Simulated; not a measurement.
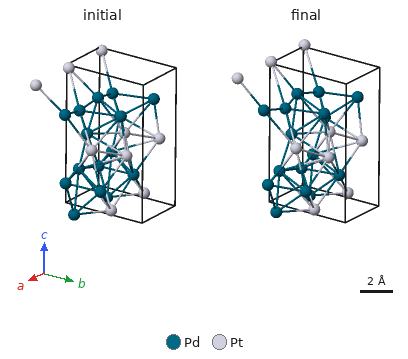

The structure of a crystal of Pd2Pt (a generated structure, set up in P1) (coarse preliminary run) before (left) and after (right) a relaxation, at one scale.

Style: ball-and-stick. Shown: the cell of the calculation, reduced to other axes, repeated 2 × 1 × 1 with one cell outlined, slightly off an axis. Lengths and directions refer to the drawn axes.

Level of theory: DFT PBE, scalar-relativistic, plane waves, PAW. Settings: plane-wave cutoff 420 eV; k-point mesh 6 × 6 × 6; occupations gaussian; smearing width 0.2 eV; no spin polarisation; cell and atoms relaxed; force threshold 0.025 eV/Å; at most 60 steps.

Q: What changed between the two?

A: The run was cut off at its time limit before the relaxation converged, so the last structure is only a point on the way. The atom that moves furthest relative to the cell is a Pt atom (0.32 Å along [0 −1 2]). Largest moves by element: Pt 0.32 Å, Pd 0.30 Å. Cell: a 5.044 → 5.035 Å (−0.2 %), b 5.080 → 5.074 Å (−0.1 %), c 8.991 → 9.048 Å (+0.6 %), α 105.8° → 106.3°, β 91.3° → 90.4°, γ 117.4° → 118.5°. Volume −0.8 %. Some distances before and after: Pd–Pt 3.408 → 2.984 Å, Pd–Pt 3.222 → 2.869 Å, Pd–Pt 3.469 → 3.136 Å, Pd–Pt 3.355 → 3.022 Å. The space group stays P1 (No. 1). Over 2 geometry steps the energy falls by 306 meV per atom. Largest force component: 5 eV/Å at the start, 0.85 eV/Å at the end. Pressure: 11.55 GPa at the start and 0.95 GPa at the end.

Cost: the PBE cell relaxation behind this (12 atoms in its input) was stopped at its time limit after 9.6 min of wall time on one thread of Intel Xeon 6975P-C (Granite Rapids), with a peak memory of 1.9 GiB. Launch command: `dft run input.yaml --threads 1 --pin off --max-ram 2560MiB --backend cpu --events-out ev --progress --plain --runs-dir out`. The host was shared, so the time is rough. The program was a development build.
